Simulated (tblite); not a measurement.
# C2H7BGeO (SMILES B[CH]1C[O][GeH2]1): a chain of runs

Aim: the energy (IPEA1-xTB), then the energy (IPEA1-xTB), then the energy (IPEA1-xTB), then a single-point energy (IPEA1-xTB), then a single-point energy (IPEA1-xTB), then the energy (IPEA1-xTB), then a single-point energy (IPEA1-xTB) of C2H7BGeO. The setting varied is the dielectric constant. 

The results are computed with tblite 0.8.0.

## 1. Starting point

C2H7BGeO: 12 atoms, total charge 0, spin state singlet. SMILES: `B[CH]1C[O][GeH2]1`. The shape comes from a force field and isn't a relaxed structure.

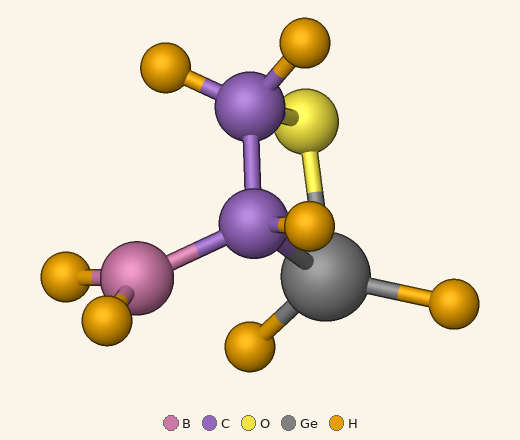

Viewed from a chosen angle; boron pink, carbon purple, oxygen yellow, germanium grey, hydrogen amber.

## 2. The energy at IPEA1-xTB (ddCPCM ε = 1.5) (run 1)

geom.xyz reads:

```xyz
12
start geometry
B     -1.415000     0.728300    -0.385500
C     -0.377400     0.008500     0.480800
C      0.958800     0.696500     0.515200
O      1.849100    -0.246000    -0.173400
Ge     0.434600    -1.419500    -0.495700
H     -2.543300     0.981400     0.039500
H     -1.170800     1.155900    -1.480500
H     -0.700200    -0.287000     1.475200
H      1.026500     1.693300     0.048100
H      1.358100     0.796400     1.597600
H      0.580700    -2.708600     0.377100
H      0.075700    -1.454300    -1.964500
```

run.py reads:

```python
"""IPEA1-xTB single point"""
import json
import numpy as np
from tblite.interface import Calculator
from tblite.interface import symbols_to_numbers

symbols = list(map(str, np.loadtxt("geom.xyz", skiprows=2, usecols=0, dtype=str, ndmin=1)))
numbers = np.array(symbols_to_numbers(symbols))
positions = np.loadtxt("geom.xyz", skiprows=2, usecols=(1, 2, 3), ndmin=2) / 0.5291772

calc = Calculator("IPEA1-xTB", numbers, positions, charge=0, uhf=0)
calc.add("ddX-solvation", 1.5, "cpcm")
res = calc.singlepoint()

print(f"Energy: {res.get('energy') * 627.5095:.8f} kcal/mol")
eps = np.atleast_2d(res.get("orbital-energies")) * 27.211386
occ = np.atleast_2d(res.get("orbital-occupations"))
filled = occ.sum(axis=0) if eps.shape[0] == 1 else occ[0]
homo = np.nonzero(filled > 0.5)[0].max()
print(f"HOMO {eps[0, homo]:.4f} eV")
if homo + 1 < eps.shape[1]:
    print(f"LUMO {eps[0, homo + 1]:.4f} eV, gap {eps[0, homo + 1] - eps[0, homo]:.4f} eV")
mu = res.get("dipole") * 2.541746
print(f"Dipole moment: {np.linalg.norm(mu):.4f} D, components " + " ".join(f"{c:.4f}" for c in mu))
q = res.get("charges")
print("Charges:", " ".join(f"{s}{i + 1}={c:+.4f}" for i, (s, c) in enumerate(zip(symbols, q))))
out = {k: np.asarray(res.get(k)).tolist() for k in ("energy", "gradient", "charges", "dipole", "orbital-energies", "orbital-occupations")}
out.update(symbols=symbols, positions=(positions * 0.529177210903).tolist())
json.dump(out, open("results.json", "w"))
```

Started as:

```
$ python run.py
```

What it wrote:

```text
------------------------------------------------------------
  cycle        total energy    energy error   density error
------------------------------------------------------------
      1     -17.11676394886  -1.7305746E+01   4.7333261E-01
      2     -17.20425239016  -8.7488441E-02   2.9396750E-01
      3     -17.05935585972   1.4489653E-01   1.9803152E-01
      4     -17.24553039334  -1.8617453E-01   4.3769318E-02
      5     -17.26595983927  -2.0429446E-02   1.4092710E-02
      6     -17.26715316587  -1.1933266E-03   5.5426523E-03
      7     -17.26720544566  -5.2279788E-05   2.2953487E-03
      8     -17.26723014159  -2.4695930E-05   5.8193244E-04
      9     -17.26723192773  -1.7861436E-06   2.0661864E-04
     10     -17.26723212458  -1.9684921E-07   4.3118845E-05
     11     -17.26723212984  -5.2560978E-09   8.5962295E-06
------------------------------------------------------------

 total:                                   0.216 sec
Energy: -10835.35220018 kcal/mol
HOMO -12.5644 eV
LUMO -8.1024 eV, gap 4.4619 eV
Dipole moment: 1.9480 D, components -1.0919 -0.4861 1.5383
Charges: B1=-0.0373 C2=-0.0149 C3=+0.0793 O4=-0.2747 Ge5=-0.0810 H6=-0.0081 H7=+0.0018 H8=+0.0847 H9=+0.0625 H10=+0.0587 H11=+0.0668 H12=+0.0621
```

It took 0.34 s on 1 thread of Intel Xeon Platinum 8488C (Sapphire Rapids), shared host.

## 3. The energy at IPEA1-xTB (ddCPCM ε = 2) (run 2)

molecule.xyz reads:

```xyz
12

B     -1.415000     0.728300    -0.385500
C     -0.377400     0.008500     0.480800
C      0.958800     0.696500     0.515200
O      1.849100    -0.246000    -0.173400
Ge     0.434600    -1.419500    -0.495700
H     -2.543300     0.981400     0.039500
H     -1.170800     1.155900    -1.480500
H     -0.700200    -0.287000     1.475200
H      1.026500     1.693300     0.048100
H      1.358100     0.796400     1.597600
H      0.580700    -2.708600     0.377100
H      0.075700    -1.454300    -1.964500
```

script.py reads:

```python
import json
import numpy as np
from tblite.interface import Calculator
from tblite.interface import symbols_to_numbers

symbols = list(map(str, np.loadtxt("molecule.xyz", skiprows=2, usecols=0, dtype=str, ndmin=1)))
numbers = np.array(symbols_to_numbers(symbols))
positions = np.loadtxt("molecule.xyz", skiprows=2, usecols=(1, 2, 3), ndmin=2) / 0.529177210903

calc = Calculator("IPEA1-xTB", numbers, positions, charge=0, uhf=0)
calc.add("ddX-solvation", 2, "cpcm")
wfn = calc.singlepoint()

print(f"Total energy: {wfn.get('energy') * 627.5095:.8f} kcal/mol")
eps = np.atleast_2d(wfn.get("orbital-energies")) * 27.211386
occ = np.atleast_2d(wfn.get("orbital-occupations"))
filled = occ.sum(axis=0) if eps.shape[0] == 1 else occ[0]
homo = np.nonzero(filled > 0.5)[0].max()
print("  MO   occupation   energy/eV")
for i in range(max(0, homo - 4), min(eps.shape[1], homo + 5)):
    print(f"{i + 1:4d} {filled[i]:10.4f} {eps[0, i]:12.4f}")
mu = wfn.get("dipole") * 2.541746
print(f"dipole: {np.linalg.norm(mu):.4f} D, components " + " ".join(f"{c:.4f}" for c in mu))
q = wfn.get("charges")
print("Charges:", " ".join(f"{s}{i + 1}={c:+.4f}" for i, (s, c) in enumerate(zip(symbols, q))))
out = {k: np.asarray(wfn.get(k)).tolist() for k in ("energy", "gradient", "charges", "dipole", "orbital-energies", "orbital-occupations")}
out.update(symbols=symbols, positions=(positions * 0.529177210903).tolist())
json.dump(out, open("results.json", "w"))
```

Started as:

```
$ python script.py
```

What it wrote:

```text
------------------------------------------------------------
  cycle        total energy    energy error   density error
------------------------------------------------------------
      1     -17.12036293967  -1.7309345E+01   4.7333262E-01
      2     -17.20750241008  -8.7139470E-02   2.9344597E-01
      3     -17.06220938014   1.4529303E-01   1.9690894E-01
      4     -17.24746566659  -1.8525629E-01   4.2745114E-02
      5     -17.26663649205  -1.9170825E-02   1.3821728E-02
      6     -17.26778456922  -1.1480772E-03   5.3382571E-03
      7     -17.26782723336  -4.2664138E-05   2.2900750E-03
      8     -17.26785219333  -2.4959974E-05   5.4402355E-04
      9     -17.26785388612  -1.6927828E-06   1.7364647E-04
     10     -17.26785401519  -1.2907118E-07   3.7467979E-05
     11     -17.26785401826  -3.0704612E-09   1.1126186E-05
------------------------------------------------------------

 total:                                   0.214 sec
Total energy: -10835.74244107 kcal/mol
  MO   occupation   energy/eV
  10     2.0000     -14.8794
  11     2.0000     -14.2101
  12     2.0000     -13.4777
  13     2.0000     -12.8515
  14     2.0000     -12.5585
  15     0.0000      -8.0939
  16     0.0000      -7.2230
  17     0.0000      -6.3596
  18     0.0000      -5.6716
dipole: 1.9814 D, components -1.1113 -0.4803 1.5685
Charges: B1=-0.0371 C2=-0.0141 C3=+0.0791 O4=-0.2792 Ge5=-0.0825 H6=-0.0084 H7=+0.0010 H8=+0.0879 H9=+0.0635 H10=+0.0607 H11=+0.0676 H12=+0.0616
```

Run time: 0.34 s. Hardware: 1 thread of Intel Xeon Platinum 8488C (Sapphire Rapids), shared host.

Runs 3 to 4 aren't shown in full; the table further down has their settings and results.

## 4. The energy at IPEA1-xTB (ddCPCM ε = 20) (run 5)

Changes to molecule.xyz since step 3:

```diff
@@ -1,3 +1,3 @@
 12
-
+start geometry
 B     -1.415000     0.728300    -0.385500
```

run.py reads:

```python
import json
import numpy as np
from tblite.interface import Calculator
from tblite.interface import symbols_to_numbers

symbols = list(map(str, np.loadtxt("molecule.xyz", skiprows=2, usecols=0, dtype=str, ndmin=1)))
numbers = np.array(symbols_to_numbers(symbols))
positions = np.loadtxt("molecule.xyz", skiprows=2, usecols=(1, 2, 3), ndmin=2) / 0.52917721

xtb = Calculator("IPEA1-xTB", numbers, positions, charge=0, uhf=0)
xtb.add("ddX-solvation", 20, "cpcm")
res = xtb.singlepoint()

print(f"E(total): {res.get('energy') * 2625.4996:.8f} kJ/mol")
eps = np.atleast_2d(res.get("orbital-energies")) * 27.211386
occ = np.atleast_2d(res.get("orbital-occupations"))
filled = occ.sum(axis=0) if eps.shape[0] == 1 else occ[0]
homo = np.nonzero(filled > 0.5)[0].max()
print(f"HOMO {eps[0, homo]:.4f} eV")
if homo + 1 < eps.shape[1]:
    print(f"LUMO {eps[0, homo + 1]:.4f} eV, gap {eps[0, homo + 1] - eps[0, homo]:.4f} eV")
mu = res.get("dipole") * 2.541746
print(f"|mu|: {np.linalg.norm(mu):.4f} D, components " + " ".join(f"{c:.4f}" for c in mu))
q = res.get("charges")
print("Charges:", " ".join(f"{s}{i + 1}={c:+.4f}" for i, (s, c) in enumerate(zip(symbols, q))))
out = {k: np.asarray(res.get(k)).tolist() for k in ("energy", "gradient", "charges", "dipole", "orbital-energies", "orbital-occupations")}
out.update(symbols=symbols, positions=(positions * 0.529177210903).tolist())
json.dump(out, open("results.json", "w"))
```

Started as:

```
$ python run.py
```

What it wrote:

```text
------------------------------------------------------------
  cycle        total energy    energy error   density error
------------------------------------------------------------
      1     -17.13008019106  -1.7319062E+01   4.7333262E-01
      2     -17.21523803325  -8.5157842E-02   2.9222077E-01
      3     -17.06873494227   1.4650309E-01   1.9419433E-01
      4     -17.25236303779  -1.8362810E-01   4.0093205E-02
      5     -17.26857725608  -1.6214218E-02   1.3293118E-02
      6     -17.26964172375  -1.0644677E-03   4.7885335E-03
      7     -17.26966381363  -2.2089877E-05   2.3037757E-03
      8     -17.26968885790  -2.5044278E-05   4.6926033E-04
      9     -17.26969027153  -1.4136289E-06   1.1409206E-04
     10     -17.26969031835  -4.6814385E-08   3.3876390E-05
     11     -17.26969032009  -1.7387443E-09   7.5557895E-06
------------------------------------------------------------

 total:                                   0.210 sec
E(total): -45341.56502751 kJ/mol
HOMO -12.5380 eV
LUMO -8.0680 eV, gap 4.4700 eV
|mu|: 2.0882 D, components -1.1679 -0.4595 1.6690
Charges: B1=-0.0363 C2=-0.0116 C3=+0.0786 O4=-0.2922 Ge5=-0.0874 H6=-0.0090 H7=-0.0022 H8=+0.0981 H9=+0.0661 H10=+0.0668 H11=+0.0698 H12=+0.0593
```

Wall time 0.32 s (1 thread of Intel Xeon Platinum 8488C (Sapphire Rapids), shared host).

Run 6 isn't shown in full; the table further down has it.

## 5. A single-point energy at IPEA1-xTB (ddCPCM ε = 80) (run 7)

Changes to geom.xyz since step 2:

```diff
@@ -1,3 +1,3 @@
 12
-start geometry
+
 B     -1.415000     0.728300    -0.385500
```

job.py reads:

```python
import json
import numpy as np
from tblite.interface import Calculator
from tblite.interface import symbols_to_numbers

symbols = list(map(str, np.loadtxt("geom.xyz", skiprows=2, usecols=0, dtype=str, ndmin=1)))
numbers = np.array(symbols_to_numbers(symbols))
positions = np.loadtxt("geom.xyz", skiprows=2, usecols=(1, 2, 3), ndmin=2) / 0.5291772

xtb = Calculator("IPEA1-xTB", numbers, positions, charge=0, uhf=0)
xtb.add("ddX-solvation", 80, "cpcm")
res = xtb.singlepoint()

print(f"Energy: {res.get('energy') * 27.211386:.8f} eV")
eps = np.atleast_2d(res.get("orbital-energies")) * 27.211386
occ = np.atleast_2d(res.get("orbital-occupations"))
filled = occ.sum(axis=0) if eps.shape[0] == 1 else occ[0]
homo = np.nonzero(filled > 0.5)[0].max()
print(f"HOMO {eps[0, homo]:.4f} eV")
if homo + 1 < eps.shape[1]:
    print(f"LUMO {eps[0, homo + 1]:.4f} eV, gap {eps[0, homo + 1] - eps[0, homo]:.4f} eV")
mu = res.get("dipole") * 2.541746
print(f"|mu|: {np.linalg.norm(mu):.4f} D, components " + " ".join(f"{c:.4f}" for c in mu))
q = res.get("charges")
print("Charges:", " ".join(f"{s}{i + 1}={c:+.4f}" for i, (s, c) in enumerate(zip(symbols, q))))
out = {k: np.asarray(res.get(k)).tolist() for k in ("energy", "gradient", "charges", "dipole", "orbital-energies", "orbital-occupations")}
out.update(symbols=symbols, positions=(positions * 0.529177210903).tolist())
json.dump(out, open("results.json", "w"))
```

Started as:

```
$ python job.py
```

What it wrote:

```text
------------------------------------------------------------
  cycle        total energy    energy error   density error
------------------------------------------------------------
      1     -17.13088995584  -1.7319872E+01   4.7333261E-01
      2     -17.21582348684  -8.4933531E-02   2.9213040E-01
      3     -17.06921478524   1.4660870E-01   1.9398864E-01
      4     -17.25275245299  -1.8353767E-01   3.9883690E-02
      5     -17.26874847882  -1.5996026E-02   1.3261258E-02
      6     -17.26980798300  -1.0595042E-03   4.7437440E-03
      7     -17.26982872647  -2.0743476E-05   2.3050105E-03
      8     -17.26985370745  -2.4980980E-05   4.6529012E-04
      9     -17.26985509773  -1.3902725E-06   1.1127566E-04
     10     -17.26985514122  -4.3496968E-08   3.3596705E-05
     11     -17.26985514289  -1.6689725E-09   7.1438621E-06
------------------------------------------------------------

 total:                                   0.209 sec
Energy: -469.93669446 eV
HOMO -12.5359 eV
LUMO -8.0657 eV, gap 4.4703 eV
|mu|: 2.0984 D, components -1.1728 -0.4574 1.6789
Charges: B1=-0.0363 C2=-0.0113 C3=+0.0786 O4=-0.2934 Ge5=-0.0878 H6=-0.0091 H7=-0.0025 H8=+0.0991 H9=+0.0663 H10=+0.0674 H11=+0.0700 H12=+0.0590
```

Run time: 0.32 s. Hardware: 1 thread of Intel Xeon Platinum 8488C (Sapphire Rapids), shared host.

## 6. All runs side by side

```
run                       level  dielectric constant  energy (Eh)  dipole moment (D)  HOMO energy (eV)  LUMO energy (eV)  wall time
  1  IPEA1-xTB (ddCPCM ε = 1.5)                  1.5   -17.267232               1.95            -12.56             -8.10     0.34 s
  2    IPEA1-xTB (ddCPCM ε = 2)                    2   -17.267854               1.98            -12.56             -8.09     0.34 s
  3    IPEA1-xTB (ddCPCM ε = 4)                    4   -17.268844               2.04            -12.55             -8.08     0.34 s
  4    IPEA1-xTB (ddCPCM ε = 8)                    8   -17.269367               2.07            -12.54             -8.07     0.32 s
  5   IPEA1-xTB (ddCPCM ε = 20)                   20   -17.269690               2.09            -12.54             -8.07     0.32 s
  6   IPEA1-xTB (ddCPCM ε = 40)                   40   -17.269800               2.09            -12.54             -8.07     0.32 s
  7   IPEA1-xTB (ddCPCM ε = 80)                   80   -17.269855               2.10            -12.54             -8.07     0.32 s
```

## 7. Outcome

| quantity | value |
| --- | --- |
| run 7, IPEA1-xTB: total energy | -17.26986 Eh |
| run 7, IPEA1-xTB: dipole moment | 2.10 D |
| run 7, IPEA1-xTB: HOMO energy | -12.54 eV |
| run 7, IPEA1-xTB: LUMO energy | -8.07 eV |
| run 7, IPEA1-xTB: HOMO–LUMO gap | 4.47 eV |
| run 7, IPEA1-xTB: largest force on an atom | 3.411 eV/Å |

What this shows: Over the runs the total energy spans 0.071 eV. All runs together took 2.3 s, the longest 0.34 s.
